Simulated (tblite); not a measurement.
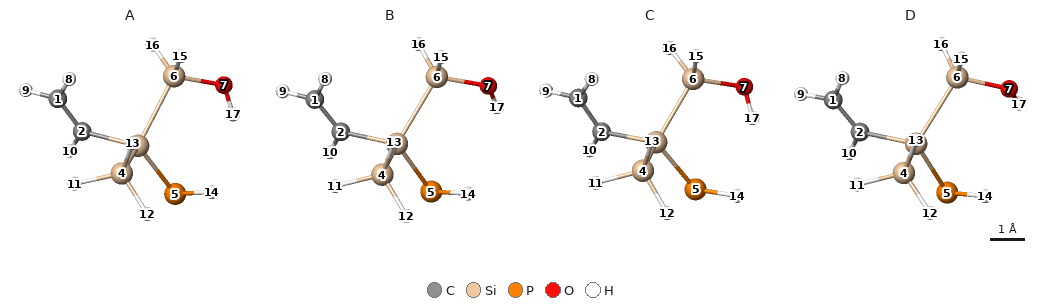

4 geometries from one relaxation of C2H10OPSi3 (multiplicity 2), in shuffled order. Style: ball-and-stick. Shown at a tilt.

Computed with tblite 0.8.0, GFN2-xTB geometry optimisation, gas phase. 

> Put them in the order of the run, from the start to the converged end.

C, A, B, D. They are steps 0, 11, 27, 80, at +22.8 kcal/mol, +2.57 kcal/mol, +0.65 kcal/mol relative to the last. The energy falls by 22.8 kcal/mol in 80 geometry steps. The atom that moves furthest after the best rigid fit is an H atom (0.54 Å). Largest moves by element: H 0.54 Å, O 0.51 Å, P 0.40 Å, C 0.22 Å, Si 0.15 Å. Among the contacts that change: Si–Si 2.178 → 2.360 Å, Si–Si 2.211 → 2.354 Å, O–Si 1.726 → 1.625 Å, P–Si 2.174 → 2.216 Å. Bond angles that change, for instance: Si–P–H 111.0° → 93.4°, O–Si–H 112.6° → 99.9°, Si–O–H 112.3° → 122.9°. Among other motions, groups turn about O–Si by about 65°. Cost: 0.76 s on 1 thread of Arm Neoverse V2 (shared host).
